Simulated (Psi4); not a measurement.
# USVWN5/def2-SVP (core potential) run of CH3FSb (SMILES [CH3][Sb][F])

Aim: the energy change on altering one bond length of CH3FSb at USVWN5/def2-SVP (core potential), from 2 runs. 

The results are computed with Psi4 1.11.

## Step 1: The system as given

CH3FSb has 6 atoms, charge 0, and is taken as a doublet. SMILES: `[CH3][Sb][F]`. Geometry: relaxed at PBE0-D4/def2-TZVP.

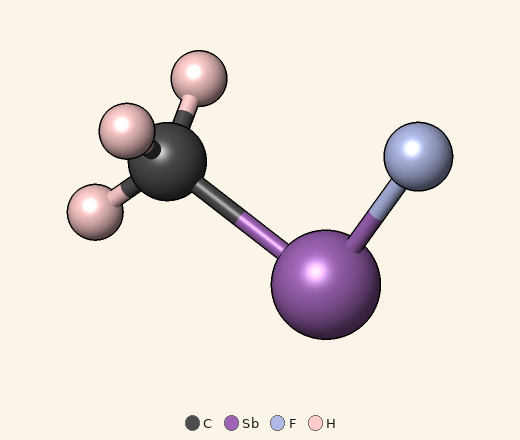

Viewed from a chosen angle; carbon dark grey, antimony purple, fluorine light blue, hydrogen pink.

## Step 2: Energy and forces at USVWN5/def2-SVP (core potential)

run.py reads:

```python
import psi4

psi4.set_memory('1600 MB')
psi4.set_num_threads(1)
psi4.set_output_file('run.log', False)

geom = psi4.geometry("""
0 2
C     -0.347900     0.311200    -0.427100
Sb    -0.153500    -1.273300     1.003300
F      1.685400    -0.844100     1.388600
H     -1.357900     0.308400    -0.842100
H      0.375100     0.165900    -1.230600
H     -0.159100     1.267800     0.061800
units angstrom
symmetry c1
no_reorient
no_com
""")

options = {'basis': 'def2-SVP', 'reference': 'uks', 'puream': True, 'e_convergence': 1e-09, 'd_convergence': 1e-08, 'scf_type': 'pk', 'dft_radial_points': 99, 'dft_spherical_points': 590, 'maxiter': 200}
psi4.set_options(options)

e, wfn = psi4.gradient('scf', dft_functional={"name": "SVWN5", "x_functionals": {"LDA_X": {}}, "c_functionals": {"LDA_C_VWN": {}}}, return_wfn=True)
psi4.oeprop(wfn, 'DIPOLE', 'MULLIKEN_CHARGES', 'MAYER_INDICES', title='SCF')
print('gradient / Eh bohr^-1')
print(e.np.round(6))
print(f'energy = {wfn.energy():.10f} Eh')
for k, v in sorted(psi4.core.scalar_variables().items()):
    print(f'{k:45s} {v:18.10f}')
```

Started as:

```sh
$ python run.py
```

run.log:

```text
[ 0.00831019  0.00337759  0.0005173 ]
 [-0.00872717 -0.0020885  -0.00178541]
 [ 0.01100654  0.00002854  0.00452889]
 [-0.00842434  0.00166411  0.0089571 ]
 [-0.00237473 -0.01070431 -0.00560357]]

    h
    h
    h

    -----------------------------------------------------------------------

    Memory:     1.5 GiB
    Threads:    1
                ecpint, einsums, f̶o̶r̶t̶e̶, gauxc, gcp, g̶d̶m̶a̶, geometric, g̶p̶u̶_̶d̶f̶c̶c̶,
                i̶n̶t̶e̶g̶r̶a̶t̶o̶r̶x̶x̶, i̶p̶i̶, libefp, m̶d̶i̶, m̶p̶2̶d̶, m̶r̶c̶c̶, ooo,
                o̶p̶e̶n̶f̶e̶r̶m̶i̶o̶n̶p̶s̶i̶4̶, pcmsolver, p̶s̶i̶4̶f̶o̶c̶k̶c̶i̶, p̶s̶i̶x̶a̶s̶,
                p̶y̶e̶i̶n̶s̶u̶m̶s̶, r̶e̶s̶p̶, s̶i̶m̶i̶n̶t̶, s̶n̶s̶m̶p̶2̶,
                v̶2̶r̶d̶m̶_̶c̶a̶s̶s̶c̶f̶

gradient() will perform analytic gradient computation.

   => Loading Basis Set <=

    Name: DEF2-SVP
    Role: ORBITAL
    Keyword: BASIS

[... 157 lines left out ...]
                        Total Energy        Delta E     RMS |[F,P]|
[... 6 lines left out ...]
   @UKS iter   5:  -378.50412253940635   -1.97638e-02   8.94610e-04 DIIS/ADIIS
[... 5 lines left out ...]
   @UKS iter  11:  -378.50649286413017   -1.13801e-10   7.09961e-08 DIIS
[... 13 lines left out ...]
   @S^2 Observed:                7.509784359E-01
[... 55 lines left out ...]
    One-Electron Energy =                -867.2567909864869762
[... 28 lines left out ...]
 Dipole X            :        -16.7343837           15.8903290           -0.8440546
[... 128 lines left out ...]
 Dipole Z            :        -58.9668863           58.5811319           -0.3857544
[... 58 lines left out ...]
  Beta Contribution:
  Irrep: 1 Size: 6 x 6

                 1                   2                   3                   4                   5

    1     0.00000000000000     0.50136332015617     0.00982097975248     0.47809511951610     0.47348314573781
    2     0.50136332015617     0.00000000000000     0.55030865805913     0.00886531773439     0.01516927060948
    3     0.00982097975248     0.55030865805913     0.00000000000000     0.00386595614196     0.00197867263152
    4     0.47809511951610     0.00886531773439     0.00386595614196     0.00000000000000    -0.00078139689763
    5     0.47348314573781     0.01516927060948     0.00197867263152    -0.00078139689763     0.00000000000000
    6     0.47345907401283     0.01518033405671     0.00193807331611    -0.00078332055810     0.00054599254926

                 6

    1     0.47345907401283
    2     0.01518033405671
    3     0.00193807331611
    4    -0.00078332055810
    5     0.00054599254926
    6     0.00000000000000

  Atomic Valences:

 #  #
 Irrep: 1
      1:    3.889992642344758
      2:    2.028982994070406
      3:    1.009052859572268
      4:    0.977486101167936
      5:    0.973524477456270
      6:    0.973403930863076
```

Standard output:

```text
gradient / Eh bohr^-1
[[ 1.0700e-04  7.6520e-03 -6.5960e-03]
 [ 8.3100e-03  3.3780e-03  5.1700e-04]
 [-8.7270e-03 -2.0880e-03 -1.7850e-03]
 [ 1.1007e-02  2.9000e-05  4.5290e-03]
 [-8.4240e-03  1.6640e-03  8.9570e-03]
 [-2.3750e-03 -1.0704e-02 -5.6040e-03]]
energy = -378.5064928641 Eh
CURRENT ENERGY                                   -378.5064928641
CURRENT REFERENCE ENERGY                         -378.5064928641
DD SOLVATION ENERGY                                 0.0000000000
DFT FUNCTIONAL TOTAL ENERGY                      -378.5064928641
DFT TOTAL ENERGY                                 -378.5064928641
DFT VV10 ENERGY                                     0.0000000000
DFT XC ENERGY                                     -34.9718465138
GRID ELECTRONS ALPHA                               20.9999965162
GRID ELECTRONS BETA                                19.9999967660
GRID ELECTRONS TOTAL                               40.9999932823
NUCLEAR REPULSION ENERGY                          127.9299207421
ONE-ELECTRON ENERGY                              -867.2567909865
PCM POLARIZATION ENERGY                             0.0000000000
PE ENERGY                                           0.0000000000
SCF ITERATION ENERGY                             -378.5064928641
SCF ITERATIONS                                     13.0000000000
SCF TOTAL ENERGY                                 -378.5064928641
TWO-ELECTRON ENERGY                               395.7922238941
XC GRID RADIAL POINTS                              99.0000000000
XC GRID SPHERICAL POINTS                          590.0000000000
XC GRID TOTAL POINTS                           331900.0000000000
```

Wall time 30 s (1 thread of AMD EPYC 7R43 (Zen 3), shared host); peak memory 0.39 GiB.

## Step 3: The distorted shape

job.inp reads:

```
memory 1600 mb

molecule {
  0 2
  C     -0.445099     1.103443    -1.142294
  Sb    -0.153500    -1.273300     1.003300
  F      1.685400    -0.844100     1.388600
  H     -1.455099     1.100643    -1.557294
  H      0.277901     0.958143    -1.945794
  H     -0.256299     2.060043    -0.653394
  symmetry c1
}

set {
  basis                def2-SVP
  reference            uks
  puream               true
  e_convergence        1e-09
  d_convergence        1e-08
  scf_type             pk
  dft_radial_points    99
  dft_spherical_points 590
  maxiter              200
}

e, wfn = gradient('scf', dft_functional={"name": "SVWN5", "x_functionals": {"LDA_X": {}}, "c_functionals": {"LDA_C_VWN": {}}}, return_wfn=True)
oeprop(wfn, 'WIBERG_LOWDIN_INDICES', 'QUADRUPOLE', 'DIPOLE')
print_variables()
```

Started as:

```sh
$ psi4 -n 1 job.inp job.out
```

job.out:

```text
Psi4 1.11 release

gradient() will perform analytic gradient computation.

   => Loading Basis Set <=

    Name: DEF2-SVP
    Role: ORBITAL
    Keyword: BASIS

    !!!  WARNING: ECP capability is in beta. Please check occupations closely.  !!!

         ---------------------------------------------------------
                                   SCF
                              UKS Reference
                        1 Threads,   1525 MiB Core
         ---------------------------------------------------------

  ==> Geometry <==

    Molecular point group: c1
    Full point group: C1

    Geometry (in Angstrom), charge = 0, multiplicity = 2:

[... 142 lines left out ...]
                        Total Energy        Delta E     RMS |[F,P]|
[... 6 lines left out ...]
   @UKS iter   5:  -378.33674696185125    1.54435e-02   6.05413e-03 DIIS/ADIIS
[... 5 lines left out ...]
   @UKS iter  11:  -378.42596667398203   -2.93252e-06   1.29081e-05 DIIS
[... 5 lines left out ...]
  Energy and wave function converged.
[... 54 lines left out ...]
    Final Occupation by Irrep:
[... 14 lines left out ...]
    Empirical Dispersion Energy =           0.0000000000000000
[... 127 lines left out ...]
    Weights Tolerance      =       1.00E-15
[... 131 lines left out ...]
  "SCF TOTAL ENERGY"            =>    -378.425967729675
[... 5 lines left out ...]
  Array Variable Map:
  ----------------------------------------------------------------------------
  "CURRENT DIPOLE"              =>      -0.783899062007 ... -0.035035080297 1 by 3
  "CURRENT GRADIENT"            =>       0.000705351327 ... -0.014998044390 6 by 3
  "DFT TOTAL GRADIENT"          =>       0.000705351327 ... -0.014998044390 6 by 3
  "DIPOLE"                      =>      -0.783899062007 ... -0.035035080297 1 by 3
  "QUADRUPOLE"                  =>     -29.202619570706 ... -27.425316663778 1 by 6
  "SCF DIPOLE"                  =>      -0.783899062007 ... -0.035035080297 1 by 3
  "SCF TOTAL ENERGIES"          =>    -376.264620836089 ... -378.425967729675 1 by 17
  "SCF TOTAL GRADIENT"          =>       0.000705351327 ... -0.014998044390 6 by 3

    Psi4 run time: 0:00:21.23
```

Run time: 23 s. Hardware: 1 thread of AMD EPYC 7R43 (Zen 3), shared host; peak memory 0.37 GiB.

## Step 4: Summary of results

Level: USVWN5/def2-SVP (core potential).

```
                                                          quantity          value
                                         first shape: total energy  -378.50649 Eh
                                        first shape: dipole moment         2.36 D
                   first shape: HOMO energy (highest over α and β)       -4.56 eV
                    first shape: LUMO energy (lowest over α and β)       -3.69 eV
                                                 first shape: ⟨S²⟩          0.751
                             first shape: largest force on an atom     0.638 eV/Å
                                     distorted shape: total energy  -378.42597 Eh
                                    distorted shape: dipole moment         2.17 D
               distorted shape: HOMO energy (highest over α and β)       -5.07 eV
                distorted shape: LUMO energy (lowest over α and β)       -4.11 eV
                                             distorted shape: ⟨S²⟩          0.776
                         distorted shape: largest force on an atom     2.131 eV/Å
energy change with the C1–Sb2 bond stretched from 2.143 to 3.215 Å       2.191 eV
```

With the C1–Sb2 bond stretched from 2.143 to 3.215 Å the energy rises by 2.19 eV (211 kJ/mol). The first shape isn't relaxed at this level, so the change isn't measured from a minimum. The largest force (first shape) is 0.64 eV/Å: the shape isn't a stationary point for this species at this level.
